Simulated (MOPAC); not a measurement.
**Frequency calculation of MoN₃H₄F (part 1 of 2)**

- system: MoN₃H₄F, SMILES [NH]=[Mo](=[NH])([NH2])[F]
- method: AM1, closed shell (MOPAC 23.2.5)

The geometry was optimised with AM1.

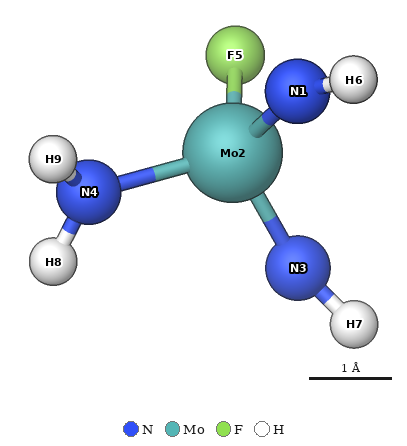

Figure 1. The structure as given in the input (ball-and-stick view, seen at a tilt; atoms are numbered from 1 in the order of the input). Sticks mark near contacts.

The input (mol.mop)
```
FORCE THERMO(298,398,100) AM1 AUX(PRECISION=6) T=10M THREADS=1

[NH]=[Mo](=[NH])([NH2])[F]
N -0.523599 1 1.635677 1 -0.025539 1
Mo -0.027096 1 0.063918 1 -0.487466 1
N 1.672509 1 -0.126287 1 -0.412511 1
N -0.827675 1 -1.199588 1 0.720730 1
F -0.526288 1 -0.167932 1 -2.265230 1
H -0.434428 1 2.566076 1 0.262781 1
H 2.607140 1 0.126334 1 -0.273239 1
H -0.345148 1 -2.000592 1 1.061723 1
H -1.617706 1 -0.980411 1 1.285117 1
```

Launch command:
```bash
mopac mol.mop
```

The program's output
```
MOPAC v23.2.5
AM1 CALCULATION RESULTS

 *  AM1        - The AM1 Hamiltonian to be used
 *  FORCE      - FORCE CALCULATION SPECIFIED
 *  THREADS=1  - MULTI-THREADING NOT USED
 *  AUX        - OUTPUT AUXILIARY INFORMATION
 *  THERMO     - THERMODYNAMIC QUANTITIES TO BE CALCULATED
FORCE THERMO(298,398,100) AM1 AUX(PRECISION=6) T=10M THREADS=1

 [NH]=[Mo](=[NH])([NH2])[F]
   ATOM   CHEMICAL          X               Y               Z
  NUMBER   SYMBOL      (ANGSTROMS)     (ANGSTROMS)     (ANGSTROMS)

     1       N         -0.52359900  *   1.63567700  *  -0.02553900  *
     2      Mo         -0.02709600  *   0.06391800  *  -0.48746600  *
     3       N          1.67250900  *  -0.12628700  *  -0.41251100  *
     4       N         -0.82767500  *  -1.19958800  *   0.72073000  *
     5       F         -0.52628800  *  -0.16793200  *  -2.26523000  *
     6       H         -0.43442800  *   2.56607600  *   0.26278100  *
     7       H          2.60714000  *   0.12633400  *  -0.27323900  *
     8       H         -0.34514800  *  -2.00059200  *   1.06172300  *
     9       H         -1.61770600  *  -0.98041100  *   1.28511700  *

          CARTESIAN COORDINATES

    NO.       ATOM           X           Y           Z

     1         N         -0.5236      1.6357     -0.0255
     2        Mo         -0.0271      0.0639     -0.4875
     3         N          1.6725     -0.1263     -0.4125
     4         N         -0.8277     -1.1996      0.7207
     5         F         -0.5263     -0.1679     -2.2652
     6         H         -0.4344      2.5661      0.2628
     7         H          2.6071      0.1263     -0.2732
     8         H         -0.3451     -2.0006      1.0617
     9         H         -1.6177     -0.9804      1.2851

           Empirical Formula: H4 N3 Mo F  =     9 atoms

      MOLECULAR POINT GROUP   :   Cs

      RHF CALCULATION, NO. OF DOUBLY OCCUPIED LEVELS = 16

          HEAT OF FORMATION =       5.484930 KCALS/MOLE

          CARTESIAN COORDINATE DERIVATIVES

   NUMBER  ATOM         X            Y            Z

     1       N      0.019704     0.002555    -0.021397
     2      Mo     -0.008010    -0.028840     0.013508
     3       N      0.009235    -0.028477    -0.007453
     4       N     -0.012540     0.049241    -0.009260
     5       F     -0.002279     0.010846     0.023772
     6       H     -0.017435     0.009791     0.005826
     7       H     -0.009753     0.020314    -0.001227
     8       H      0.022529    -0.010497     0.004146
     9       H     -0.001452    -0.024932    -0.007916

 DIPOLE           X         Y         Z       TOTAL
 POINT-CHG.    -0.372     0.553     1.754     1.876
 HYBRID        -0.426     0.633     0.659     1.008
 SUM           -0.798     1.185     2.412     2.804

          GRADIENT NORM =   0.09221

          MOLECULAR WEIGHT =  160.99

          ROTATIONAL CONSTANTS IN CM(-1)

          A =    0.12472293   B =    0.10691498   C =    0.10447546

           PRINCIPAL MOMENTS OF INERTIA IN UNITS OF 10**(-40)*GRAM-CM**2

          A =      224.4395   B =      261.8225   C =      267.9361

          ORIENTATION OF MOLECULE IN FORCE CALCULATION

    NO.       ATOM         X         Y         Z

     1          N      -1.7327    0.0310    0.0217
     2         Mo      -0.0209    0.0310    0.0217
     3          N       0.6265    1.6157    0.0217
     4          N       0.5810   -0.8647    1.6131
     5          F       0.5269   -0.7844   -1.5589
     6          H      -2.6389    0.3988    0.0068
     7          H       0.6281    2.5938    0.0066
     8          H       1.3644   -0.5549    2.1432
     9          H      -0.0017   -1.4736    2.1427

    FIRST DERIVATIVES WILL BE USED IN THE CALCULATION OF SECOND DERIVATIVES

          ESTIMATED TIME TO COMPLETE CALCULATION =        0.42 SECONDS

    FOR POINT-GROUP Cs   THERE ARE   2 UNIQUE SYMMETRY FUNCTIONS.

 STEP:   1 TIME =     0.02 SECS, INTEGRAL =      0.02 TIME LEFT:    599.98
 STEP:   2 TIME =     0.01 SECS, INTEGRAL =      0.02 TIME LEFT:    599.97
 STEP:   3 TIME =     0.01 SECS, INTEGRAL =      0.03 TIME LEFT:    599.96
 STEP:   4 TIME =     0.01 SECS, INTEGRAL =      0.04 TIME LEFT:    599.95
 STEP:   5 TIME =     0.01 SECS, INTEGRAL =      0.05 TIME LEFT:    599.95
 STEP:   6 TIME =     0.01 SECS, INTEGRAL =      0.05 TIME LEFT:    599.94
 STEP:   7                       INTEGRAL =      0.05 TIME LEFT:    599.94
 STEP:   8                       INTEGRAL =      0.05 TIME LEFT:    599.94
 STEP:   9                       INTEGRAL =      0.05 TIME LEFT:    599.94
 STEP:  10 TIME =     0.01 SECS, INTEGRAL =      0.06 TIME LEFT:    599.93
 STEP:  11 TIME =     0.01 SECS, INTEGRAL =      0.07 TIME LEFT:    599.92
 STEP:  12 TIME =     0.01 SECS, INTEGRAL =      0.08 TIME LEFT:    599.91
 STEP:  13 TIME =     0.01 SECS, INTEGRAL =      0.09 TIME LEFT:    599.91
 STEP:  14 TIME =     0.01 SECS, INTEGRAL =      0.09 TIME LEFT:    599.90
 STEP:  15 TIME =     0.02 SECS, INTEGRAL =      0.11 TIME LEFT:    599.88
 STEP:  16 TIME =     0.01 SECS, INTEGRAL =      0.12 TIME LEFT:    599.88
 STEP:  17 TIME =     0.01 SECS, INTEGRAL =      0.12 TIME LEFT:    599.87
 STEP:  18 TIME =     0.01 SECS, INTEGRAL =      0.13 TIME LEFT:    599.86
 STEP:  19                       INTEGRAL =      0.13 TIME LEFT:    599.86
 STEP:  20                       INTEGRAL =      0.13 TIME LEFT:    599.86
 STEP:  21                       INTEGRAL =      0.13 TIME LEFT:    599.86
 STEP:  22 TIME =     0.01 SECS, INTEGRAL =      0.14 TIME LEFT:    599.85
 STEP:  23 TIME =     0.01 SECS, INTEGRAL =      0.15 TIME LEFT:    599.84
 STEP:  24 TIME =     0.01 SECS, INTEGRAL =      0.16 TIME LEFT:    599.84
 STEP:  25                       INTEGRAL =      0.16 TIME LEFT:    599.84
 STEP:  26                       INTEGRAL =      0.16 TIME LEFT:    599.84
 STEP:  27                       INTEGRAL =      0.16 TIME LEFT:    599.84

(To convert to Hartree/Bohr^2, multiply by (10^(-21) x N x a0^2)/(4.184 x 627.51) =  0.0642)

           FORCE MATRIX IN MILLIDYNES/ANGSTROM

                  N  1      Mo  2       N  3       N  4       F  5       H  6
 ------------------------------------------------------------------------------
     N    1  17.122776
    Mo    2  10.228887  22.741851
     N    3   1.355026  10.225790  17.122776
     N    4   0.535984   4.907454   0.535916  13.986676
     F    5   0.469321   6.237415   0.469119   0.320333   6.525174
     H    6   6.784888   0.879866   0.259092   0.063063   0.046818   7.108590
     H    7   0.259389   0.881459   6.784870   0.062677   0.046661   0.085780
     H    8   0.038783   0.602691   0.131481   6.218313   0.031234   0.015664
     H    9   0.131540   0.602465   0.038897   6.218101   0.031285   0.026549

                  H  7       H  8       H  9
 ------------------------------------------
     H    7   7.108590
     H    8   0.026546   6.876521
     H    9   0.015733   0.784392   6.876521

          HEAT OF FORMATION =       5.484930 KCALS/MOLE

          ZERO POINT ENERGY      36.912 KCAL/MOL

           NORMAL COORDINATE ANALYSIS (Total motion = 1 Angstrom)

   Root No.       1         2         3         4         5         6         7         8

                 1 A'      2 A'      1 A"      2 A"      3 A"      3 A'      4 A"      4 A'

                 211.7     259.6     262.1     293.4     324.8     347.7     445.0     582.5

           1   -0.0212   -0.0015   -0.0255   -0.0063    0.0054    0.0114   -0.0317   -0.0000
           2    0.0120    0.0050    0.0502    0.0293   -0.0235    0.1286   -0.0349    0.0004
           3   -0.0125    0.0900    0.0142   -0.0732   -0.0460   -0.0030   -0.0017    0.0120
           4   -0.0206   -0.0016   -0.0270   -0.0095    0.0078    0.0140    0.0033   -0.0021
           5    0.0307    0.0024   -0.0182   -0.0064    0.0052   -0.0208    0.0022    0.0030
           6    0.0039   -0.0326    0.0000    0.0000   -0.0000    0.0011   -0.0000   -0.0022
           7   -0.0031   -0.0040    0.0369    0.0248   -0.0197   -0.1235   -0.0442   -0.0003
           8    0.0241    0.0033   -0.0426   -0.0169    0.0139    0.0379   -0.0162    0.0002
           9   -0.0125    0.0900   -0.0142    0.0732    0.0461   -0.0029    0.0017    0.0120
          10    0.0668   -0.0227    0.0480    0.0759    0.0037    0.0178    0.0112    0.0371
          11   -0.0994    0.0338    0.0323    0.0510    0.0025   -0.0265    0.0075   -0.0551
          12   -0.1157   -0.0057    0.0000   -0.0000   -0.0000    0.0072   -0.0000   -0.0171
          13    0.0611    0.0350    0.0777   -0.0279   -0.0404    0.0108    0.0045   -0.0007
          14   -0.0909   -0.0521    0.0523   -0.0187   -0.0272   -0.0161    0.0030    0.0010
          15    0.1029    0.0084   -0.0000   -0.0000   -0.0000   -0.0074   -0.0000    0.0037
          16   -0.0302   -0.0034   -0.0178   -0.0196    0.0199    0.0788    0.1234   -0.0134
          17   -0.0126    0.0062    0.0676   -0.0079    0.0136    0.2991    0.3673   -0.0387
          18   -0.0317    0.2477    0.0037   -0.1016   -0.0969   -0.0118    0.0048   -0.1170
          19    0.0232   -0.0044    0.0559   -0.0147    0.0201   -0.3068    0.3867    0.0408
          20    0.0232    0.0055   -0.0419   -0.0151    0.0133    0.0396   -0.0240   -0.0022
          21   -0.0317    0.2476   -0.0037    0.1017    0.0970   -0.0117   -0.0048   -0.1170
          22    0.1146   -0.0510    0.2049   -0.0456    0.1983   -0.0005   -0.0245   -0.1746
          23   -0.1685    0.0776   -0.0400    0.2329   -0.1540   -0.0037    0.0295    0.2382
          24   -0.1449    0.0111   -0.1865    0.0747   -0.1934    0.0217    0.0380    0.1372
          25    0.1128   -0.0526    0.0401    0.1986   -0.0679    0.0037    0.0181   -0.1549
          26   -0.1696    0.0765    0.2049   -0.1300    0.2416   -0.0009   -0.0338    0.2515
          27   -0.1449    0.0111    0.1865   -0.0748    0.1934    0.0217   -0.0380    0.1372

   Root No.       9        10        11        12        13        14        15        16

                 5 A"      5 A'      6 A'      7 A'      6 A"      8 A'      7 A"      9 A'

                 706.4     708.5     803.0     847.8     871.7     873.1    1219.8    1226.3

           1    0.0015    0.0034    0.0153    0.0303    0.0095   -0.0105    0.1666    0.2075
           2   -0.0008    0.0057    0.0457    0.0477   -0.0042   -0.0129   -0.0153   -0.0145
           3   -0.0421   -0.0516    0.0050    0.0100    0.0117    0.0209   -0.0006    0.0010
           4    0.0004   -0.0009   -0.0043    0.0127    0.0030   -0.0060   -0.0368   -0.0218
           5    0.0003    0.0014    0.0063   -0.0189    0.0020    0.0090   -0.0247    0.0324
           6    0.0000   -0.0004    0.0054   -0.0172   -0.0000   -0.0359    0.0000   -0.0001
           7   -0.0001   -0.0066   -0.0480   -0.0557   -0.0003    0.0159    0.0486   -0.0650
           8    0.0017   -0.0010    0.0030   -0.0100    0.0104    0.0049    0.1601   -0.1976
           9    0.0421   -0.0516    0.0050    0.0100   -0.0117    0.0209    0.0006    0.0010
          10   -0.0056    0.0233    0.0100   -0.0211   -0.0531    0.0421    0.0072   -0.0008
          11   -0.0038   -0.0347   -0.0149    0.0314   -0.0357   -0.0626    0.0048    0.0013
          12   -0.0000    0.0239    0.0404   -0.0347    0.0000    0.1454   -0.0000   -0.0026
          13   -0.0014   -0.0084    0.0235   -0.0401    0.0003   -0.0131    0.0007    0.0000
          14   -0.0009    0.0125   -0.0350    0.0596    0.0002    0.0194    0.0005    0.0000
          15   -0.0000    0.0190   -0.0640    0.1100    0.0000    0.0451   -0.0000    0.0017
          16   -0.0046   -0.0218   -0.1126   -0.0851    0.0182    0.0185    0.2304    0.2558
          17    0.0008   -0.0445   -0.2854   -0.2604    0.0167    0.0603    0.1204    0.0656
          18    0.3916    0.3153   -0.0283   -0.0591   -0.0452   -0.1196    0.0030   -0.0055
          19   -0.0010    0.0495    0.3068    0.2732    0.0223   -0.0628    0.1983   -0.1574
          20   -0.0046    0.0035   -0.0032   -0.0192    0.0105    0.0056    0.1681   -0.2122
          21   -0.3916    0.3153   -0.0283   -0.0591    0.0452   -0.1196   -0.0030   -0.0055
          22    0.0203   -0.0382    0.0379    0.0055   -0.0022    0.0971   -0.0064   -0.0018
          23    0.0266    0.0374   -0.0640   -0.0018    0.3085   -0.1564   -0.0271   -0.0054
          24   -0.0519    0.0745    0.0248   -0.0565   -0.2528    0.1052    0.0363   -0.0018
          25    0.0323   -0.0202    0.0450   -0.0004    0.2850    0.1082   -0.0275    0.0058
          26    0.0088    0.0495   -0.0592   -0.0057   -0.1183   -0.1489    0.0043   -0.0004
          27    0.0519    0.0745    0.0248   -0.0565    0.2528    0.1051   -0.0363   -0.0018

   Root No.      17        18        19        20        21

                10 A'      8 A"     11 A'      9 A"     12 A'

                1697.5    3465.8    3514.0    3576.4    3583.6

           1   -0.0007    0.0000   -0.0015   -0.0326    0.0318
           2   -0.0011   -0.0001    0.0007    0.0118   -0.0113
           3    0.0020    0.0002   -0.0000   -0.0005    0.0005
           4    0.0004   -0.0001   -0.0001    0.0004   -0.0001
           5   -0.0006   -0.0000    0.0001    0.0003    0.0002
           6   -0.0000    0.0000   -0.0003   -0.0000   -0.0000
           7    0.0013   -0.0001   -0.0001   -0.0013   -0.0015
           8    0.0002    0.0001    0.0016   -0.0346   -0.0337
           9    0.0020   -0.0002   -0.0000    0.0005    0.0005
          10   -0.0151   -0.0449   -0.0063   -0.0004   -0.0005
          11    0.0225   -0.0302    0.0093   -0.0003    0.0008
          12   -0.0530    0.0000   -0.0304    0.0000   -0.0021
          13   -0.0001    0.0000   -0.0001   -0.0001   -0.0001
          14    0.0001    0.0000    0.0001   -0.0000    0.0001
          15    0.0006   -0.0000    0.0001    0.0000    0.0003
          16    0.0016   -0.0023    0.0237    0.4306   -0.4097
          17    0.0045    0.0013   -0.0094   -0.1684    0.1597
          18   -0.0066   -0.0004    0.0008    0.0066   -0.0064
          19   -0.0048    0.0003   -0.0002    0.0062    0.0064
          20    0.0002   -0.0026   -0.0255    0.4624    0.4396
          21   -0.0066    0.0004    0.0008   -0.0067   -0.0064
          22   -0.1341    0.3677    0.3692    0.0022    0.0204
          23   -0.2735    0.1369    0.1485    0.0008    0.0083
          24    0.3434    0.2589    0.2235    0.0007    0.0119
          25    0.3039    0.2653   -0.2766    0.0016   -0.0154
          26    0.0212    0.2890   -0.2860    0.0017   -0.0158
          27    0.3434   -0.2589    0.2236   -0.0007    0.0119

           MASS-WEIGHTED COORDINATE ANALYSIS (NORMAL COORDINATES)

   Root No.       1         2         3         4         5         6         7         8

                 1 A'      2 A'      1 A"      2 A"      3 A"      3 A'      4 A"      4 A'

                 211.7     259.6     262.1     293.4     324.8     347.7     445.0     582.5

           1   -0.0756   -0.0074   -0.1258   -0.0345    0.0343    0.0495   -0.1935   -0.0002
           2    0.0430    0.0246    0.2473    0.1597   -0.1479    0.5578   -0.2131    0.0025
           3   -0.0446    0.4457    0.0699   -0.3983   -0.2905   -0.0128   -0.0103    0.0796
           4   -0.1926   -0.0212   -0.3483   -0.1352    0.1280    0.1586    0.0523   -0.0357
           5    0.2862    0.0314   -0.2344   -0.0910    0.0861   -0.2357    0.0352    0.0531
           6    0.0361   -0.4218    0.0000    0.0000   -0.0000    0.0121   -0.0000   -0.0374
           7   -0.0110   -0.0199    0.1817    0.1349   -0.1241   -0.5353   -0.2703   -0.0022
           8    0.0860    0.0161   -0.2096   -0.0921    0.0876    0.1643   -0.0990    0.0011
           9   -0.0446    0.4455   -0.0700    0.3985    0.2906   -0.0128    0.0104    0.0796
          10    0.2383   -0.1126    0.2366    0.4129    0.0233    0.0772    0.0682    0.2466
          11   -0.3545    0.1675    0.1592    0.2776    0.0156   -0.1147    0.0459   -0.3665
          12   -0.4126   -0.0283    0.0000   -0.0001   -0.0001    0.0311   -0.0000   -0.1139
          13    0.2539    0.2018    0.4454   -0.1768   -0.2970    0.0547    0.0320   -0.0053
          14   -0.3775   -0.3001    0.2997   -0.1188   -0.1997   -0.0813    0.0215    0.0079
          15    0.4275    0.0486   -0.0000   -0.0001   -0.0000   -0.0373   -0.0000    0.0287
          16   -0.0289   -0.0046   -0.0235   -0.0285    0.0336    0.0917    0.2022   -0.0239
          17   -0.0121    0.0083    0.0893   -0.0115    0.0231    0.3479    0.6018   -0.0690
          18   -0.0304    0.3290    0.0049   -0.1483   -0.1641   -0.0137    0.0078   -0.2088
          19    0.0222   -0.0059    0.0738   -0.0214    0.0341   -0.3568    0.6336    0.0729
          20    0.0222    0.0074   -0.0554   -0.0221    0.0225    0.0461   -0.0393   -0.0039
          21   -0.0304    0.3289   -0.0049    0.1484    0.1641   -0.0137   -0.0079   -0.2088
          22    0.1097   -0.0677    0.2706   -0.0665    0.3355   -0.0006   -0.0402   -0.3115
          23   -0.1612    0.1030   -0.0528    0.3399   -0.2606   -0.0043    0.0483    0.4249
          24   -0.1386    0.0147   -0.2463    0.1091   -0.3273    0.0252    0.0622    0.2448
          25    0.1079   -0.0699    0.0530    0.2898   -0.1149    0.0043    0.0296   -0.2763
          26   -0.1623    0.1016    0.2706   -0.1897    0.4089   -0.0011   -0.0554    0.4486
          27   -0.1386    0.0147    0.2463   -0.1091    0.3273    0.0252   -0.0622    0.2448

   Root No.       9        10        11        12        13        14        15        16

                 5 A"      5 A'      6 A'      7 A'      6 A"      8 A'      7 A"      9 A'

                 706.4     708.5     803.0     847.8     871.7     873.1    1219.8    1226.3
```

The MOPAC run behind this (9 atoms in its input) took 0.22 s of wall time on one thread of Arm Neoverse N1. The host was shared with other jobs, which can slow a run.
